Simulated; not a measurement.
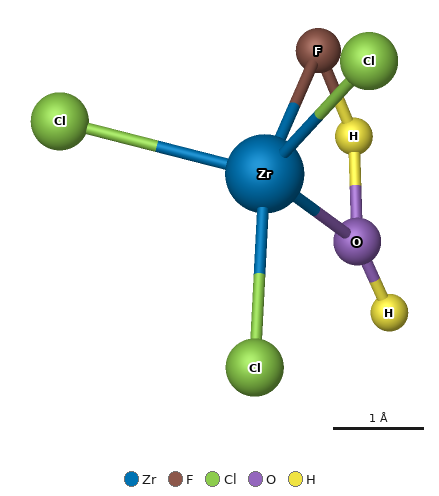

**Figure 1.** The input geometry (ball-and-stick view, seen at a tilt). Sticks mark near contacts. Bond lengths as drawn: Cl–Zr 2.36 to 2.37 Å, F–H 1.10 Å, F–Zr 2.20 Å, H–O 0.95 to 1.22 Å and O–Zr 2.08 Å.

# Run report: ZrH2Cl3OF, molecular dynamics (part 1 of 3)

System: ZrH2Cl3OF.
Method: RHF/def2-SVP.

It belongs to a series of runs on one base structure; here: dynamics from the highest image of the converged band.

The program's output:
```
Engine: dft, x86_64-unknown-linux-gnu
Functional definition: HF
  exchange = exact_x
  correlation = 0
1254 factors; integrals over basis functions are off by at most 3.0e-4 eV
mean field evaluation 1: about -43540.2118 eV, gradient 4.4e1 eV
mean field evaluation 2: about -43540.3176 eV, gradient 4.4e1 eV
mean field evaluation 4: about -43544.7637 eV, gradient 2.5e0 eV
mean field evaluation 8: about -43544.8041 eV, gradient 8.0e-2 eV
mean field -43544.80412207 eV, -1600.2420357579 hartree, gradient 3.8e-5 eV, S^2 0.000000; 0 other end points of the search recorded, 0 dependent functions left out
the calculation of the forces begins
reference -43544.80412207 eV, -1600.2420357579 hartree; 41, 41 occupied and 82, 82 virtual orbitals, 1254 factors
md step     0: t =     0.00 fs  T =   300.0 K  F+E_penalty+E_count = -43544.80412207 eV  E_kin = 0.232668 eV  conserved = -43544.57145408 eV  (37 SCF iters)
these checks for a lower state are left out or cut short: starts, cluster_reference, orbital_swaps, neighbouring_geometries, increment
1254 factors; integrals over basis functions are off by at most 3.0e-4 eV
mean field evaluation 16: about -43544.8018 eV, gradient 1.3e-3 eV
mean field -43544.80180062 eV, -1600.2419504461 hartree, gradient 7.9e-6 eV, S^2 0.000000; 0 other end points of the search recorded, 0 dependent functions left out
the calculation of the forces begins
reference -43544.80180062 eV, -1600.2419504461 hartree; 41, 41 occupied and 82, 82 virtual orbitals, 1254 factors
md step     1: t =     0.50 fs  T =   297.1 K  F+E_penalty+E_count = -43544.80180062 eV  E_kin = 0.230424 eV  conserved = -43544.57137700 eV  (40 SCF iters)
[... from here on the SCF iterations and repeated set-up lines of each step are left out, up to the last step ...]
md step     2: t =     1.00 fs  T =   289.8 K  F+E_penalty+E_count = -43544.79596087 eV  E_kin = 0.224776 eV  conserved = -43544.57118474 eV  (39 SCF iters)
md step     3: t =     1.50 fs  T =   281.8 K  F+E_penalty+E_count = -43544.78952448 eV  E_kin = 0.218526 eV  conserved = -43544.57099801 eV  (39 SCF iters)
md step     4: t =     2.00 fs  T =   276.4 K  F+E_penalty+E_count = -43544.78530723 eV  E_kin = 0.214361 eV  conserved = -43544.57094621 eV  (39 SCF iters)
md step     5: t =     2.50 fs  T =   274.7 K  F+E_penalty+E_count = -43544.78409598 eV  E_kin = 0.213036 eV  conserved = -43544.57105988 eV  (40 SCF iters)
md step     6: t =     3.00 fs  T =   274.6 K  F+E_penalty+E_count = -43544.78419692 eV  E_kin = 0.212953 eV  conserved = -43544.57124428 eV  (39 SCF iters)
md step     7: t =     3.50 fs  T =   272.7 K  F+E_penalty+E_count = -43544.78283332 eV  E_kin = 0.211470 eV  conserved = -43544.57136370 eV  (39 SCF iters)
md step     8: t =     4.00 fs  T =   266.7 K  F+E_penalty+E_count = -43544.77818159 eV  E_kin = 0.206837 eV  conserved = -43544.57134496 eV  (39 SCF iters)
md step     9: t =     4.50 fs  T =   257.0 K  F+E_penalty+E_count = -43544.77050901 eV  E_kin = 0.199297 eV  conserved = -43544.57121188 eV  (39 SCF iters)
md step    10: t =     5.00 fs  T =   246.0 K  F+E_penalty+E_count = -43544.76185744 eV  E_kin = 0.190810 eV  conserved = -43544.57104726 eV  (40 SCF iters)
md step    11: t =     5.50 fs  T =   237.0 K  F+E_penalty+E_count = -43544.75478415 eV  E_kin = 0.183846 eV  conserved = -43544.57093768 eV  (39 SCF iters)
md step    12: t =     6.00 fs  T =   232.2 K  F+E_penalty+E_count = -43544.75100305 eV  E_kin = 0.180068 eV  conserved = -43544.57093552 eV  (40 SCF iters)
md step    13: t =     6.50 fs  T =   231.4 K  F+E_penalty+E_count = -43544.75054612 eV  E_kin = 0.179503 eV  conserved = -43544.57104331 eV  (39 SCF iters)
md step    14: t =     7.00 fs  T =   232.7 K  F+E_penalty+E_count = -43544.75172377 eV  E_kin = 0.180511 eV  conserved = -43544.57121291 eV  (39 SCF iters)
md step    15: t =     7.50 fs  T =   232.8 K  F+E_penalty+E_count = -43544.75189914 eV  E_kin = 0.180540 eV  conserved = -43544.57135887 eV  (39 SCF iters)
md step    16: t =     8.00 fs  T =   228.8 K  F+E_penalty+E_count = -43544.74883988 eV  E_kin = 0.177448 eV  conserved = -43544.57139167 eV  (39 SCF iters)
md step    17: t =     8.50 fs  T =   220.2 K  F+E_penalty+E_count = -43544.74208656 eV  E_kin = 0.170814 eV  conserved = -43544.57127275 eV  (39 SCF iters)
md step    18: t =     9.00 fs  T =   209.5 K  F+E_penalty+E_count = -43544.73350097 eV  E_kin = 0.162443 eV  conserved = -43544.57105798 eV  (61 SCF iters)
md step    19: t =     9.50 fs  T =   200.5 K  F+E_penalty+E_count = -43544.72637069 eV  E_kin = 0.155491 eV  conserved = -43544.57088011 eV  (39 SCF iters)
md step    20: t =    10.00 fs  T =   196.7 K  F+E_penalty+E_count = -43544.72339838 eV  E_kin = 0.152546 eV  conserved = -43544.57085280 eV  (39 SCF iters)
md step    21: t =    10.50 fs  T =   198.6 K  F+E_penalty+E_count = -43544.72500986 eV  E_kin = 0.154036 eV  conserved = -43544.57097354 eV  (39 SCF iters)
md step    22: t =    11.00 fs  T =   204.1 K  F+E_penalty+E_count = -43544.72938777 eV  E_kin = 0.158261 eV  conserved = -43544.57112674 eV  (39 SCF iters)
md step    23: t =    11.50 fs  T =   210.2 K  F+E_penalty+E_count = -43544.73418870 eV  E_kin = 0.163005 eV  conserved = -43544.57118354 eV  (39 SCF iters)
md step    24: t =    12.00 fs  T =   215.9 K  F+E_penalty+E_count = -43544.73850263 eV  E_kin = 0.167409 eV  conserved = -43544.57109402 eV  (40 SCF iters)
md step    25: t =    12.50 fs  T =   222.8 K  F+E_penalty+E_count = -43544.74366779 eV  E_kin = 0.172767 eV  conserved = -43544.57090092 eV  (39 SCF iters)
md step    26: t =    13.00 fs  T =   234.6 K  F+E_penalty+E_count = -43544.75266605 eV  E_kin = 0.181968 eV  conserved = -43544.57069798 eV  (39 SCF iters)
md step    27: t =    13.50 fs  T =   255.5 K  F+E_penalty+E_count = -43544.76870887 eV  E_kin = 0.198128 eV  conserved = -43544.57058043 eV  (40 SCF iters)
md step    28: t =    14.00 fs  T =   287.7 K  F+E_penalty+E_count = -43544.79376942 eV  E_kin = 0.223149 eV  conserved = -43544.57062052 eV  (40 SCF iters)
md step    29: t =    14.50 fs  T =   330.9 K  F+E_penalty+E_count = -43544.82749420 eV  E_kin = 0.256631 eV  conserved = -43544.57086323 eV  (40 SCF iters)
md step    30: t =    15.00 fs  T =   380.7 K  F+E_penalty+E_count = -43544.86661176 eV  E_kin = 0.295284 eV  conserved = -43544.57132757 eV  (40 SCF iters)
md step    31: t =    15.50 fs  T =   429.2 K  F+E_penalty+E_count = -43544.90484839 eV  E_kin = 0.332856 eV  conserved = -43544.57199279 eV  (40 SCF iters)
md step    32: t =    16.00 fs  T =   465.2 K  F+E_penalty+E_count = -43544.93355470 eV  E_kin = 0.360810 eV  conserved = -43544.57274515 eV  (39 SCF iters)
md step    33: t =    16.50 fs  T =   477.7 K  F+E_penalty+E_count = -43544.94378396 eV  E_kin = 0.370506 eV  conserved = -43544.57327791 eV  (38 SCF iters)
md step    34: t =    17.00 fs  T =   461.6 K  F+E_penalty+E_count = -43544.93104664 eV  E_kin = 0.357980 eV  conserved = -43544.57306641 eV  (40 SCF iters)
md step    35: t =    17.50 fs  T =   426.5 K  F+E_penalty+E_count = -43544.90253841 eV  E_kin = 0.330800 eV  conserved = -43544.57173828 eV  (40 SCF iters)
md step    36: t =    18.00 fs  T =   401.1 K  F+E_penalty+E_count = -43544.88099666 eV  E_kin = 0.311097 eV  conserved = -43544.56989957 eV  (40 SCF iters)
md step    37: t =    18.50 fs  T =   419.1 K  F+E_penalty+E_count = -43544.89431821 eV  E_kin = 0.325067 eV  conserved = -43544.56925099 eV  (40 SCF iters)
md step    38: t =    19.00 fs  T =   490.8 K  F+E_penalty+E_count = -43544.95143934 eV  E_kin = 0.380640 eV  conserved = -43544.57079901 eV  (39 SCF iters)
md step    39: t =    19.50 fs  T =   587.8 K  F+E_penalty+E_count = -43545.02921442 eV  E_kin = 0.455873 eV  conserved = -43544.57334184 eV  (38 SCF iters)
md step    40: t =    20.00 fs  T =   663.5 K  F+E_penalty+E_count = -43545.08950114 eV  E_kin = 0.514611 eV  conserved = -43544.57488987 eV  (39 SCF iters)
md step    41: t =    20.50 fs  T =   687.2 K  F+E_penalty+E_count = -43545.10769393 eV  E_kin = 0.532972 eV  conserved = -43544.57472206 eV  (38 SCF iters)
md step    42: t =    21.00 fs  T =   659.0 K  F+E_penalty+E_count = -43545.08449309 eV  E_kin = 0.511080 eV  conserved = -43544.57341277 eV  (38 SCF iters)
md step    43: t =    21.50 fs  T =   602.0 K  F+E_penalty+E_count = -43545.03867567 eV  E_kin = 0.466851 eV  conserved = -43544.57182425 eV  (38 SCF iters)
md step    44: t =    22.00 fs  T =   546.5 K  F+E_penalty+E_count = -43544.99437730 eV  E_kin = 0.423851 eV  conserved = -43544.57052642 eV  (39 SCF iters)
md step    45: t =    22.50 fs  T =   518.5 K  F+E_penalty+E_count = -43544.97192032 eV  E_kin = 0.402156 eV  conserved = -43544.56976460 eV  (39 SCF iters)
md step    46: t =    23.00 fs  T =   533.6 K  F+E_penalty+E_count = -43544.98344801 eV  E_kin = 0.413844 eV  conserved = -43544.56960450 eV  (39 SCF iters)
md step    47: t =    23.50 fs  T =   595.0 K  F+E_penalty+E_count = -43545.03151866 eV  E_kin = 0.461461 eV  conserved = -43544.57005753 eV  (39 SCF iters)
md step    48: t =    24.00 fs  T =   693.3 K  F+E_penalty+E_count = -43545.10884561 eV  E_kin = 0.537710 eV  conserved = -43544.57113608 eV  (39 SCF iters)
md step    49: t =    24.50 fs  T =   806.7 K  F+E_penalty+E_count = -43545.19841501 eV  E_kin = 0.625615 eV  conserved = -43544.57279995 eV  (39 SCF iters)
md step    50: t =    25.00 fs  T =   902.8 K  F+E_penalty+E_count = -43545.27490665 eV  E_kin = 0.700178 eV  conserved = -43544.57472897 eV  (62 SCF iters)
md step    51: t =    25.50 fs  T =   947.6 K  F+E_penalty+E_count = -43545.31085677 eV  E_kin = 0.734896 eV  conserved = -43544.57596032 eV  (38 SCF iters)
md step    52: t =    26.00 fs  T =   924.7 K  F+E_penalty+E_count = -43545.29212359 eV  E_kin = 0.717136 eV  conserved = -43544.57498723 eV  (39 SCF iters)
md step    53: t =    26.50 fs  T =   860.7 K  F+E_penalty+E_count = -43545.23894114 eV  E_kin = 0.667519 eV  conserved = -43544.57142252 eV  (38 SCF iters)
md step    54: t =    27.00 fs  T =   824.3 K  F+E_penalty+E_count = -43545.20742303 eV  E_kin = 0.639266 eV  conserved = -43544.56815739 eV  (40 SCF iters)
md step    55: t =    27.50 fs  T =   872.5 K  F+E_penalty+E_count = -43545.24569503 eV  E_kin = 0.676697 eV  conserved = -43544.56899824 eV  (39 SCF iters)
md step    56: t =    28.00 fs  T =   990.9 K  F+E_penalty+E_count = -43545.34156972 eV  E_kin = 0.768520 eV  conserved = -43544.57305002 eV  (39 SCF iters)
md step    57: t =    28.50 fs  T =  1107.1 K  F+E_penalty+E_count = -43545.43471346 eV  E_kin = 0.858647 eV  conserved = -43544.57606657 eV  (39 SCF iters)
md step    58: t =    29.00 fs  T =  1160.5 K  F+E_penalty+E_count = -43545.47618999 eV  E_kin = 0.900043 eV  conserved = -43544.57614653 eV  (38 SCF iters)
md step    59: t =    29.50 fs  T =  1141.2 K  F+E_penalty+E_count = -43545.45941367 eV  E_kin = 0.885063 eV  conserved = -43544.57435047 eV  (38 SCF iters)
md step    60: t =    30.00 fs  T =  1077.8 K  F+E_penalty+E_count = -43545.40813207 eV  E_kin = 0.835899 eV  conserved = -43544.57223261 eV  (38 SCF iters)
md step    61: t =    30.50 fs  T =  1009.6 K  F+E_penalty+E_count = -43545.35362172 eV  E_kin = 0.782991 eV  conserved = -43544.57063056 eV  (40 SCF iters)
md step    62: t =    31.00 fs  T =   968.3 K  F+E_penalty+E_count = -43545.32072920 eV  E_kin = 0.750957 eV  conserved = -43544.56977252 eV  (39 SCF iters)
md step    63: t =    31.50 fs  T =   971.5 K  F+E_penalty+E_count = -43545.32311519 eV  E_kin = 0.753463 eV  conserved = -43544.56965254 eV  (39 SCF iters)
md step    64: t =    32.00 fs  T =  1021.7 K  F+E_penalty+E_count = -43545.36265383 eV  E_kin = 0.792396 eV  conserved = -43544.57025758 eV  (39 SCF iters)
md step    65: t =    32.50 fs  T =  1106.2 K  F+E_penalty+E_count = -43545.42954286 eV  E_kin = 0.857931 eV  conserved = -43544.57161231 eV  (39 SCF iters)
md step    66: t =    33.00 fs  T =  1197.6 K  F+E_penalty+E_count = -43545.50246138 eV  E_kin = 0.928840 eV  conserved = -43544.57362167 eV  (39 SCF iters)
md step    67: t =    33.50 fs  T =  1257.9 K  F+E_penalty+E_count = -43545.55122627 eV  E_kin = 0.975542 eV  conserved = -43544.57568391 eV  (38 SCF iters)
md step    68: t =    34.00 fs  T =  1252.2 K  F+E_penalty+E_count = -43545.54749365 eV  E_kin = 0.971170 eV  conserved = -43544.57632369 eV  (38 SCF iters)
md step    69: t =    34.50 fs  T =  1177.6 K  F+E_penalty+E_count = -43545.48724658 eV  E_kin = 0.913324 eV  conserved = -43544.57392246 eV  (38 SCF iters)
md step    70: t =    35.00 fs  T =  1085.8 K  F+E_penalty+E_count = -43545.41152359 eV  E_kin = 0.842091 eV  conserved = -43544.56943298 eV  (40 SCF iters)
md step    71: t =    35.50 fs  T =  1057.7 K  F+E_penalty+E_count = -43545.38778832 eV  E_kin = 0.820322 eV  conserved = -43544.56746589 eV  (40 SCF iters)
md step    72: t =    36.00 fs  T =  1126.5 K  F+E_penalty+E_count = -43545.44427502 eV  E_kin = 0.873679 eV  conserved = -43544.57059556 eV  (39 SCF iters)
md step    73: t =    36.50 fs  T =  1238.3 K  F+E_penalty+E_count = -43545.53555937 eV  E_kin = 0.960381 eV  conserved = -43544.57517828 eV  (39 SCF iters)
md step    74: t =    37.00 fs  T =  1308.7 K  F+E_penalty+E_count = -43545.59195651 eV  E_kin = 1.014947 eV  conserved = -43544.57700917 eV  (38 SCF iters)
md step    75: t =    37.50 fs  T =  1295.7 K  F+E_penalty+E_count = -43545.58074040 eV  E_kin = 1.004879 eV  conserved = -43544.57586123 eV  (38 SCF iters)
md step    76: t =    38.00 fs  T =  1213.1 K  F+E_penalty+E_count = -43545.51434415 eV  E_kin = 0.940808 eV  conserved = -43544.57353633 eV  (39 SCF iters)
md step    77: t =    38.50 fs  T =  1101.9 K  F+E_penalty+E_count = -43545.42599326 eV  E_kin = 0.854569 eV  conserved = -43544.57142457 eV  (39 SCF iters)
md step    78: t =    39.00 fs  T =  1003.0 K  F+E_penalty+E_count = -43545.34797620 eV  E_kin = 0.777911 eV  conserved = -43544.57006501 eV  (39 SCF iters)
md step    79: t =    39.50 fs  T =   944.2 K  F+E_penalty+E_count = -43545.30185280 eV  E_kin = 0.732305 eV  conserved = -43544.56954791 eV  (40 SCF iters)
md step    80: t =    40.00 fs  T =   936.2 K  F+E_penalty+E_count = -43545.29597685 eV  E_kin = 0.726114 eV  conserved = -43544.56986325 eV  (40 SCF iters)
md step    81: t =    40.50 fs  T =   972.5 K  F+E_penalty+E_count = -43545.32527519 eV  E_kin = 0.754253 eV  conserved = -43544.57102231 eV  (39 SCF iters)
md step    82: t =    41.00 fs  T =  1029.4 K  F+E_penalty+E_count = -43545.37135773 eV  E_kin = 0.798380 eV  conserved = -43544.57297810 eV  (61 SCF iters)
md step    83: t =    41.50 fs  T =  1068.8 K  F+E_penalty+E_count = -43545.40424833 eV  E_kin = 0.828930 eV  conserved = -43544.57531803 eV  (40 SCF iters)
md step    84: t =    42.00 fs  T =  1048.9 K  F+E_penalty+E_count = -43545.39033011 eV  E_kin = 0.813515 eV  conserved = -43544.57681549 eV  (38 SCF iters)
md step    85: t =    42.50 fs  T =   949.7 K  F+E_penalty+E_count = -43545.31213320 eV  E_kin = 0.736562 eV  conserved = -43544.57557075 eV  (38 SCF iters)
md step    86: t =    43.00 fs  T =   804.5 K  F+E_penalty+E_count = -43545.19502959 eV  E_kin = 0.623920 eV  conserved = -43544.57110973 eV  (40 SCF iters)
md step    87: t =    43.50 fs  T =   698.6 K  F+E_penalty+E_count = -43545.10894007 eV  E_kin = 0.541834 eV  conserved = -43544.56710557 eV  (39 SCF iters)
md step    88: t =    44.00 fs  T =   702.1 K  F+E_penalty+E_count = -43545.11271869 eV  E_kin = 0.544495 eV  conserved = -43544.56822332 eV  (40 SCF iters)
md step    89: t =    44.50 fs  T =   795.7 K  F+E_penalty+E_count = -43545.19017092 eV  E_kin = 0.617105 eV  conserved = -43544.57306555 eV  (39 SCF iters)
md step    90: t =    45.00 fs  T =   892.8 K  F+E_penalty+E_count = -43545.26884962 eV  E_kin = 0.692409 eV  conserved = -43544.57644107 eV  (40 SCF iters)
md step    91: t =    45.50 fs  T =   924.1 K  F+E_penalty+E_count = -43545.29307560 eV  E_kin = 0.716698 eV  conserved = -43544.57637767 eV  (39 SCF iters)
md step    92: t =    46.00 fs  T =   880.5 K  F+E_penalty+E_count = -43545.25718837 eV  E_kin = 0.682885 eV  conserved = -43544.57430312 eV  (40 SCF iters)
md step    93: t =    46.50 fs  T =   795.2 K  F+E_penalty+E_count = -43545.18869255 eV  E_kin = 0.616712 eV  conserved = -43544.57198056 eV  (41 SCF iters)
md step    94: t =    47.00 fs  T =   711.4 K  F+E_penalty+E_count = -43545.12200093 eV  E_kin = 0.551716 eV  conserved = -43544.57028486 eV  (40 SCF iters)
md step    95: t =    47.50 fs  T =   662.8 K  F+E_penalty+E_count = -43545.08350892 eV  E_kin = 0.514067 eV  conserved = -43544.56944199 eV  (40 SCF iters)
md step    96: t =    48.00 fs  T =   666.9 K  F+E_penalty+E_count = -43545.08667402 eV  E_kin = 0.517211 eV  conserved = -43544.56946273 eV  (40 SCF iters)
md step    97: t =    48.50 fs  T =   723.1 K  F+E_penalty+E_count = -43545.13113711 eV  E_kin = 0.560778 eV  conserved = -43544.57035887 eV  (41 SCF iters)
md step    98: t =    49.00 fs  T =   812.8 K  F+E_penalty+E_count = -43545.20255185 eV  E_kin = 0.630413 eV  conserved = -43544.57213875 eV  (40 SCF iters)
md step    99: t =    49.50 fs  T =   900.8 K  F+E_penalty+E_count = -43545.27323014 eV  E_kin = 0.698663 eV  conserved = -43544.57456717 eV  (40 SCF iters)
md step   100: t =    50.00 fs  T =   942.0 K  F+E_penalty+E_count = -43545.30730106 eV  E_kin = 0.730608 eV  conserved = -43544.57669331 eV  (40 SCF iters)
md step   101: t =    50.50 fs  T =   902.8 K  F+E_penalty+E_count = -43545.27683158 eV  E_kin = 0.700207 eV  conserved = -43544.57662465 eV  (39 SCF iters)
md step   102: t =    51.00 fs  T =   795.3 K  F+E_penalty+E_count = -43545.18976695 eV  E_kin = 0.616799 eV  conserved = -43544.57296760 eV  (41 SCF iters)
md step   103: t =    51.50 fs  T =   693.2 K  F+E_penalty+E_count = -43545.10574748 eV  E_kin = 0.537631 eV  conserved = -43544.56811611 eV  (41 SCF iters)
md step   104: t =    52.00 fs  T =   682.6 K  F+E_penalty+E_count = -43545.09688564 eV  E_kin = 0.529396 eV  conserved = -43544.56748929 eV  (40 SCF iters)
md step   105: t =    52.50 fs  T =   774.2 K  F+E_penalty+E_count = -43545.17226923 eV  E_kin = 0.600434 eV  conserved = -43544.57183473 eV  (40 SCF iters)
md step   106: t =    53.00 fs  T =   892.1 K  F+E_penalty+E_count = -43545.26792144 eV  E_kin = 0.691914 eV  conserved = -43544.57600701 eV  (40 SCF iters)
md step   107: t =    53.50 fs  T =   955.2 K  F+E_penalty+E_count = -43545.31752948 eV  E_kin = 0.740804 eV  conserved = -43544.57672559 eV  (39 SCF iters)
md step   108: t =    54.00 fs  T =   939.1 K  F+E_penalty+E_count = -43545.30328213 eV  E_kin = 0.728361 eV  conserved = -43544.57492150 eV  (39 SCF iters)
md step   109: t =    54.50 fs  T =   870.3 K  F+E_penalty+E_count = -43545.24752133 eV  E_kin = 0.674961 eV  conserved = -43544.57256007 eV  (40 SCF iters)
md step   110: t =    55.00 fs  T =   791.4 K  F+E_penalty+E_count = -43545.18454566 eV  E_kin = 0.613811 eV  conserved = -43544.57073462 eV  (40 SCF iters)
md step   111: t =    55.50 fs  T =   738.5 K  F+E_penalty+E_count = -43545.14251677 eV  E_kin = 0.572779 eV  conserved = -43544.56973785 eV  (41 SCF iters)
md step   112: t =    56.00 fs  T =   732.0 K  F+E_penalty+E_count = -43545.13731447 eV  E_kin = 0.567742 eV  conserved = -43544.56957246 eV  (40 SCF iters)
md step   113: t =    56.50 fs  T =   775.4 K  F+E_penalty+E_count = -43545.17158173 eV  E_kin = 0.601341 eV  conserved = -43544.57024034 eV  (42 SCF iters)
md step   114: t =    57.00 fs  T =   854.6 K  F+E_penalty+E_count = -43545.23456024 eV  E_kin = 0.662793 eV  conserved = -43544.57176757 eV  (40 SCF iters)
```

Time and hardware: the run behind this (8 atoms in its input) took 3.1 min of wall time on 2 threads of AMD EPYC 9R45 (Zen 5), with a peak memory of 0.33 GiB. Launch command: `dft run input.yaml --threads 2 --pin off --max-ram 3072MiB --backend cpu --events-out ev --progress --plain --runs-dir out`. The host was shared, and the program was a development build.
